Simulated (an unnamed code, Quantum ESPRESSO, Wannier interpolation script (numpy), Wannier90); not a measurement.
# free-standing square Ir monolayer, spacing 2.603 A: anisotropy of the anomalous Hall effect

The moments of free-standing square Ir monolayer, spacing 2.603 A are set along different axes. Does the Hall vector follow them, and does its size change?

Main program and level: unnamed code; PBE, plane waves, spinors with spin–orbit coupling; Wannier interpolation.

### Step 1. Set-up

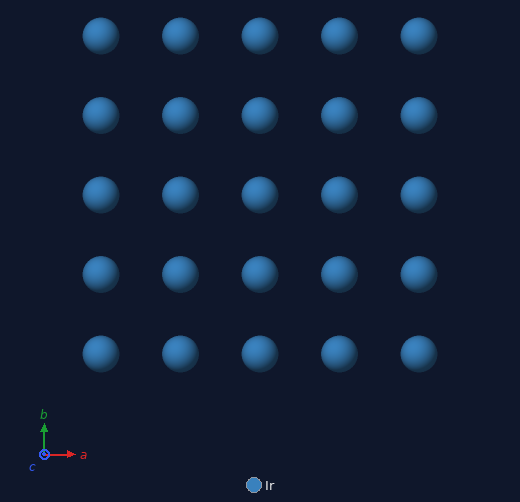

Start, viewed from above; iridium blue. 4×4×1 cells are drawn. Some periodic images of atoms are drawn too.

The cell holds 1 atom: 1 Ir. Its edges and angles: a = 2.603 Å, b = 2.603 Å, c = 14.000 Å, α = 90.0°, β = 90.0°, γ = 90.0°. model lattice. Vacuum lies along c.

 

### Step 2. Self-consistent run, the unnamed code

Without spin–orbit coupling the anomalous Hall conductivity of a collinear magnet vanishes, so the run uses two-component states. It also sets the energy scale for the windows of the Wannier step. With the coupling on, the direction of the moments lowers the symmetry and decides which components may be finite. A path through the zone is solved too, as a test for the model.

Starting order: parallel moments, majority spin along (0.00, 0.00, 1.00).

input.yaml

```yaml
crystal:
  lattice:
    - [2.603, 0.0, 0.0]
    - [0.0, 2.603, 0.0]
    - [0.0, 0.0, 14.0]
  atoms:
    - { symbol: Ir, position: [0.0, 0.0, 0.5], spin: 1.0, spin_axis: [0.0, 0.0, 1.0] }
kpoints:
  mp_grid: { grid: [8, 8, 1] }
  band_path:
    path: [[0.0, 0.0, 0.0], [0.0, 0.5, 0.0], [0.5, 0.5, 0.0], [0.0, 0.0, 0.0]]
    npoints: 15
scf:
  occupations: { method: fermi_dirac, width: 0.05 }
  n_extra_bands: 11
  max_iter: 120
hamiltonian:
  xc: pbe
  pseudopotentials: { kind: nc_fr }
magnetization:
  noncollinear: true
  spin_orbit: true
basis:
  ecutwfc: 740.0
output:
  write_bands: true
  eigenvalues: true
checkpoint:
  write: ck
```

On the command line:

```console
$ dft run input.yaml --threads 2 --pin off --max-ram 6144MiB --backend cpu --events-out ev --progress --plain --runs-dir out
```

Numbers of over 12 decimals in the logs are rounded to 6 here.

Output:

```text
Warning: basis.ecutwfc = 740 eV is below the records' recommended 925.187132 eV, and the density's cutoff is lower with it unless basis.ecutrho_ratio is high enough to keep the records' density cutoff: compare with a run at a higher cutoff
scf.n_extra_bands = 11 over 17 filled bands (N_el = 17.0): the run solves 28 bands
Engine: dft, aarch64-unknown-linux-gnu
Pseudopotentials: kind: nc_fr
[...]
k-point 0: bands = [... 13 lower, -3.2520, -1.1167, -0.9321, -0.8164, -0.6471, 0.1879, 0.2844, 0.3316, ... 7 higher]
  k-point 1: bands = [... 13 lower, -3.1662, -1.9626, -1.8469, -0.9258, -0.7943, -0.1002, 0.0829, 1.2263, ... 7 higher]
  k-point 2: bands = [... 13 lower, -3.4622, -2.7348, -2.4179, -1.2986, -1.1021, -0.5160, -0.3727, 2.6850, ... 7 higher]
  k-point 14: bands = [... 13 lower, -3.3948, -1.3253, -0.8196, 2.0631, 2.2232, 4.8022, 4.8746, 6.7282, ... 7 higher]
[key lines of the parts left out:]
SCF converged after 16 iterations
Magnetization: |M| = 0.4186 μB,  M = (+0.0000, -0.0000, +0.4186) μB
Free energy (F): -3136.759888 eV
Fermi energy:    -1.205516 eV
```

It took 34 s on 2 threads of Arm Neoverse V2, shared host; peak memory 0.58 GiB.

This step gave:

| Quantity | Value |
| --- | --- |
| Fermi energy | -1.206 eV |
| magnetization | 0.4186 μB |

The run ends ferromagnetic, in the typed pattern.

The cutoff lies under the one recommended for these potentials, to save time; total energies need not be converged at it.

### Step 3. Overlaps and projections

Hall sums need up to millions of k-points, far too many to solve directly. Wannier functions carry the Hamiltonian from a coarse mesh to any point. States in the frozen window are kept exactly on the mesh, and the wide outer window gives the s and p orbitals states to project on.

Trial orbitals: Ir 6s, Ir 6p and Ir 5d (18 spinor functions). The windows are counted from the Fermi energy of the run before: outer to 38.0 eV above it, frozen to 3.0 eV.

input.yaml, the sections that differ from step 2:

```yaml
kpoints:
  mp_grid: { grid: [8, 8, 1] }
checkpoint:
  read: ck
  post_process_only: true
output:
  wannier:
    kmesh: [5, 5, 1]
    projections:
      - { species: Ir, l: s, shell: 6 }
      - { species: Ir, l: p, shell: 6 }
      - { species: Ir, l: d, shell: 5 }
    seedname: w
    disentanglement: { window: [-8.17, 36.79], frozen_window: [-8.17, 1.79] }
# crystal, scf, hamiltonian, magnetization, basis: as in step 2
```

Output:

```text
[...]
Ir: the file doesn't list 6p, so it is added from the neutral free atom
[...]
Crystal: 1 atoms, lattice volume = 94.859 Å³
Basis set: ecut = 740 eV, 4323 PW (Γ)
Bands: 28, of which v1, the nominal top of the filled ones, is band 17 counted from 1 (16 counted from 0)
Symmetry: 8 space group operations + 8 with time reversal
[...]
k-points: 15 of 64 (time reversal used)
[...]
--- Band table (eV; the first three rows and the last of 15) ---
  k-point 0: bands = [... 13 lower, -3.2520, -1.1167, -0.9321, -0.8164, -0.6471, 0.1879, 0.2844, 0.3316, ... 7 higher]
  k-point 1: bands = [... 13 lower, -3.1662, -1.9626, -1.8469, -0.9258, -0.7943, -0.1002, 0.0829, 1.2263, ... 7 higher]
  k-point 2: bands = [... 13 lower, -3.4622, -2.7348, -2.4179, -1.2986, -1.1021, -0.5160, -0.3727, 2.6850, ... 7 higher]
  k-point 14: bands = [... 13 lower, -3.3948, -1.3253, -0.8196, 2.0631, 2.2232, 4.8022, 4.8746, 6.7282, ... 7 higher]
[key lines of the parts left out:]
Magnetization: |M| = 0.4186 μB,  M = (+0.0000, +0.0000, +0.4186) μB
Free energy (F): -3136.759888 eV
Fermi energy:    -1.205516 eV
```

Run time: 86 s. Hardware: 2 threads; peak memory 0.75 GiB.

The run wrote the overlaps, projections and energies for the next step.

### Step 4. Sums over the zone

Now the model is summed over the zone. Several meshes show the convergence; the finer ones use the symmetry of the state to skip equivalent points.

A script picks the subspace from the projections, lowers the spread by a short descent, and takes spin and orbital operators from the orthonormalised projections. Pairs of states closer than 0.02 eV are damped in the spin and orbital sums (the key broadening serves the optics alone). Meshes are rounded to multiples of the Wannier mesh, and the results are averaged over the point group, which imposes its zeros and equalities. The tops of the windows are set anew from the energies on the Wannier mesh. The cell holds 14.0 Å along the normal, vacuum included. Logs give S/cm of that cell; tables and results give the sheet's conductance, and components with a current or field along the normal have no meaning. The axis is that of the majority spin, which the programs print as a positive magnetization.

berry.in

```
seed = w
model = projections
fermi_energy = -1.20552
temperature = 200
threads = 2
electrons = 9
moments = 0.000 0.000 0.323
meshes = 65 65 1  135 135 1  200 200 1
reduce_mesh = true
outer_window = -8.17 36.76
frozen_window = -8.17 1.79
subspace_iterations = 15
spread_steps = 150
start = atomic
broadening = 0.2
plane = -0.5 -0.5 -0.0  1 0 0  0 1 0
plane_points = 61
node_window = 0.2
node_mesh = 14
tight_binding_limit = true
bands_file = bands.tsv
path = 0 0 0  0 0.5 0  0.5 0.5 0  0 0 0
check_window = 1.5
```

On the command line:

```console
$ python berry.py berry.in
```

Output:

```text
Wannier interpolation of Berry-phase quantities

 bands 113, functions 18, k-points 25 (5 5 1), neighbours 6
 states in the outer window: 100 to 104; frozen: 10 to 14
 subspace: Omega_I = 15.7840 A^2 after 15 iterations; least singular value of the projections 7.70e-02; spread descent 14 steps; share on the trial orbitals 0.9379
 total spread 25.5923 A^2
   n      centre (A)                     spread (A^2)
   1    0.0000    0.0000    7.0000     1.7624
   2    0.0000    0.0000    7.0000     1.7608
   3    0.0000    0.0000    7.0000     2.1973
   4    0.0000    0.0000    7.0000     2.2141
   5    0.0000    0.0000    7.0000     2.0995
   6    0.0000    0.0000    7.0000     2.1286
[...]
sums are averaged over 16 operations of the point group (8 with time reversal)
 Fermi level of the model for 9 electrons at 200 K: -1.2652 eV (-60 meV from the typed one)

 bands on the path within 1.5 eV of the Fermi level: miss against the run's own, r.m.s. 17.4 meV, largest 87 meV (466 levels)
 model ready after 2 s

 anomalous Hall conductivity at the Fermi level (S/cm)
   mesh            T = 0: yz          zx          xy    |  T: yz          zx          xy       seconds   points summed
   65   65    1          0.0         0.0      -323.7  |         0.0         0.0      -327.9       1.1      4225
  135  135    1          0.0         0.0      -341.7  |         0.0         0.0      -325.8       0.7      2625
  200  200    1          0.0         0.0      -335.1  |         0.0         0.0      -328.2       1.4      5775
 mesh 65 65 1: spin Hall z:xy x:yz y:zx     103.6       4.0      17.7; orbital     457.2    -195.9    -779.4; Nernst   0.000   0.000   0.204
 mesh 135 135 1: spin Hall z:xy x:yz y:zx     103.3       4.0      17.7; orbital     455.6    -195.9    -777.9; Nernst   0.000   0.000   0.231
 mesh 200 200 1: spin Hall z:xy x:yz y:zx     102.6       4.1      17.7; orbital     455.8    -195.8    -778.8; Nernst   0.000   0.000   0.256
 without the off-diagonal position elements, mesh 135 135 1, at T:         0.0         0.0      -320.9
 largest part removed by the averaging on the shifted mesh 65 65 1 (noise of model and mesh): ahc 0, shc 1, ohc 7

 at the Fermi level, T = 200 K: states below 9.000, density of states 2.373 /eV a cell
 anomalous Nernst conductivity yz zx xy (A/(m K)):     0.000     0.000     0.256
 plasma energies xx yy zz (eV):    5.066    5.066    0.000
 spin moment of the model (muB):    0.000    0.000    0.399
 orbital moment about the atoms (muB):   0.0000   0.0000   0.0862
 spin Hall conductivity ((hbar/e) S/cm); rows current, columns field
   x         0.0        0.0        0.0
             0.0        0.0        4.1
             0.0      -17.7        0.0
   y         0.0        0.0       -4.1
             0.0        0.0        0.0
            17.7        0.0        0.0
   z         0.0      102.6        0.0
          -102.6        0.0        0.0
             0.0        0.0        0.0
 orbital (atom-centred) Hall conductivity ((hbar/e) S/cm); rows current, columns field
   x         0.0        0.0        0.0
             0.0        0.0     -195.8
             0.0      778.8        0.0
   y         0.0        0.0      195.8
             0.0        0.0        0.0
          -778.8        0.0        0.0
   z         0.0      455.8        0.0
          -455.8        0.0        0.0
             0.0        0.0        0.0
[...]
curvature map on 61 x 61 points: largest |Omega| x y z (A^2)        0.0        0.0      338.7

 touching points of neighbouring bands within 0.2 eV: 15 found (0 s; the search isn't exhaustive)
    k (fractional)              lower band  E-EF (eV)  Chern number
   0.1510   0.4511   0.0000        9       0.125 line or unresolved
   0.4511   0.1510   0.0000        9       0.125 line or unresolved
  -0.2676   0.1524   0.0000       11      -0.050 line or unresolved
   0.1524  -0.2676   0.0000       11      -0.050 line or unresolved
   0.2891   0.1527   0.0000       11      -0.040 line or unresolved
   0.1527   0.2891   0.0000       11      -0.040 line or unresolved
  -0.4159   0.1548   0.0000        9       0.061 line or unresolved
   0.1548  -0.4159   0.0000        9       0.061 line or unresolved
  -0.3373  -0.3499   0.0000        8      -0.173 line or unresolved
  -0.1449   0.2521   0.0000       11       0.016 line or unresolved
   0.2521  -0.1449   0.0000       11       0.016 line or unresolved
  -0.1466  -0.2544   0.0000       11       0.001 line or unresolved
  -0.2544  -0.1466   0.0000       11       0.001 line or unresolved
  -0.3473   0.3436   0.0000        8      -0.122 line or unresolved
   0.3436  -0.3473   0.0000        8      -0.122 line or unresolved

 done after 7 s
```

It took 6.9 s on 2 threads; peak memory 0.2 GiB; 11 s of CPU time.

Counting electrons on the dense mesh moves the Fermi energy by -60 meV from the typed one; the mesh and smearing of the self-consistent run and the miss of the model all enter. All sums of the script use the moved value.

The model follows the run's bands within 1.5 eV of the Fermi energy to 17 meV r.m.s. and 87 meV at worst, inside the 50 and 400 meV that were set as limits.

On the meshes from coarse to fine the Hall conductance at 200 K reads -1.185, -1.177 and -1.186 e²/h. The last step changes it by under 1 %, so at the Fermi energy the sum has settled for this model.

On the meshes from coarse to fine the spin Hall component z:xy at 200 K reads 0.374, 0.373 and 0.371 (hbar/e) e²/h. The last step changes it by under 1 %, so at the Fermi energy the sum has settled for this model.

T = 200 K, mesh [200, 200, 1]. Table of anomalous Hall conductivity, xy by shift of the Fermi energy, zero at the neutral filling:

```
shift of the Fermi energy (eV)  anomalous Hall conductivity, xy (e²/h)
                          -1.4                                  -0.232
                          -1.2                                  -0.382
                          -1.0                                   -0.86
                          -0.8                                   0.068
                          -0.6                                   0.974
                          -0.4                                    1.06
                          -0.2                                  -0.054
                           0.0                                   -1.19
                           0.2                                  -0.605
                           0.4                                   0.558
                           0.6                                   0.255
                           0.8                                   0.865
                           1.0                                  -0.061
                           1.2                                  0.0720
                           1.4                                  0.0900
```

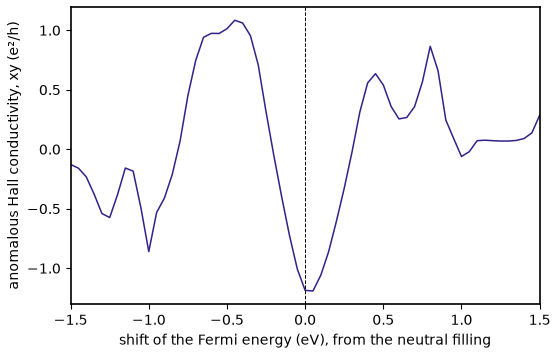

Anomalous Hall conductivity, xy against shift of the Fermi energy.

T = 200 K, mesh [200, 200, 1]. The spin Hall conductivity, z:xy by shift of the Fermi energy, zero at the neutral filling:

```
shift of the Fermi energy (eV)  spin Hall conductivity, z:xy ((hbar/e) e²/h)
                          -1.4                                         0.893
                          -1.2                                         0.978
                          -1.0                                          1.67
                          -0.8                                          1.78
                          -0.6                                          1.46
                          -0.4                                          1.12
                          -0.2                                         0.761
                           0.0                                         0.371
                           0.2                                         0.716
                           0.4                                         0.637
                           0.6                                         0.431
                           0.8                                          1.03
                           1.0                                          0.42
                           1.2                                         0.257
                           1.4                                         0.252
```

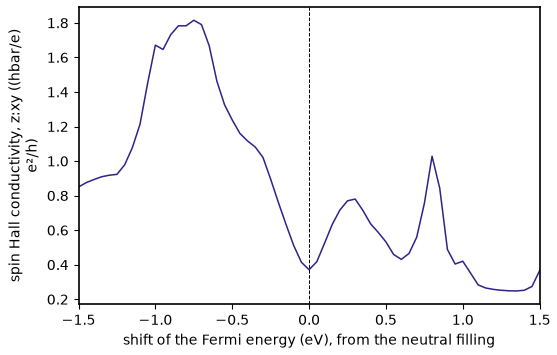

Spin Hall conductivity, z:xy against shift of the Fermi energy.

### Step 5. SCF on spinors, the unnamed code

The moments are set along another axis, and the chain is run anew.

Starting order: parallel moments, majority spin along (1.00, 0.00, 0.00).

input.yaml, the sections that differ from step 3:

```yaml
crystal:
  lattice:
    - [2.603, 0.0, 0.0]
    - [0.0, 2.603, 0.0]
    - [0.0, 0.0, 14.0]
  atoms:
    - { symbol: Ir, position: [0.0, 0.0, 0.5], spin: 1.0, spin_axis: [1.0, 0.0, 0.0] }
kpoints:
  mp_grid: { grid: [8, 8, 1] }
  band_path:
    path: [[0.0, 0.0, 0.0], [0.0, 0.5, 0.0], [0.5, 0.5, 0.0], [0.0, 0.0, 0.0]]
    npoints: 15
output:
  write_bands: true
  eigenvalues: true
checkpoint:
  write: ck
# scf, hamiltonian, magnetization, basis: as in step 3
```

On the command line:

```console
$ dft run input.yaml --threads 2 --pin off --max-ram 6144MiB --backend cpu --events-out ev --progress --plain --runs-dir out
```

Output:

```text
[...]
Crystal: 1 atoms, lattice volume = 94.859 Å³
Basis set: ecut = 740 eV, 4323 PW (Γ)
Bands: 28, of which v1, the nominal top of the filled ones, is band 17 counted from 1 (16 counted from 0)
Symmetry: 4 space group operations + 4 with time reversal
[...]
k-points: 25 of 64
Projection manifold: j_resolved (fully-relativistic pseudo-atomic orbitals)
[...]
k-point 0: bands = [... 13 lower, -3.2487, -1.1001, -1.0404, -0.7278, -0.6723, 0.1889, 0.2788, 0.3007, ... 7 higher]
  k-point 1: bands = [... 13 lower, -3.1383, -2.0259, -1.8154, -0.9637, -0.7501, -0.1527, 0.0865, 1.2302, ... 7 higher]
  k-point 2: bands = [... 13 lower, -3.4321, -2.7452, -2.4337, -1.3160, -1.0850, -0.5679, -0.3630, 2.6879, ... 7 higher]
  k-point 24: bands = [... 13 lower, -3.4860, -1.3070, -0.8496, 2.0588, 2.2037, 4.8256, 4.8354, 6.7506, ... 7 higher]
[key lines of the parts left out:]
SCF converged after 17 iterations
Magnetization: |M| = 0.3772 μB,  M = (+0.3772, +0.0000, -0.0000) μB
Free energy (F): -3136.757923 eV
Fermi energy:    -1.233145 eV
```

Run time: 48 s. Hardware: 2 threads; peak memory 0.63 GiB.

Numbers from this step:

```
Fermi energy  : -1.233 eV
magnetization : 0.3772 μB
```

The largest moment ends at 0.29 μB, far under the largest typed one.

(Continued in part 2 of 2.)

[Logs and program files are shortened in this print: banners, set-up blocks, solver, clock and traceback lines can be left out without a mark of their own.]

[Logs are printed without paths, hosts, clocks, repeated set-up lines and the standing remarks that a program may print on its own settings, such as how far it seeks lower states.]

[Hosts, paths, dates, database ids (printed as entryN), source tags and the programs' standing remarks are cut or masked in the printed files.]

[Where a cell is said to come from a database of computed structures, the database is the Materials Project.]

[Lattice constants of own cells that a recipe calls measured were typed without a cited source.]

[This study's Quantum ESPRESSO runs used version 7.5.]
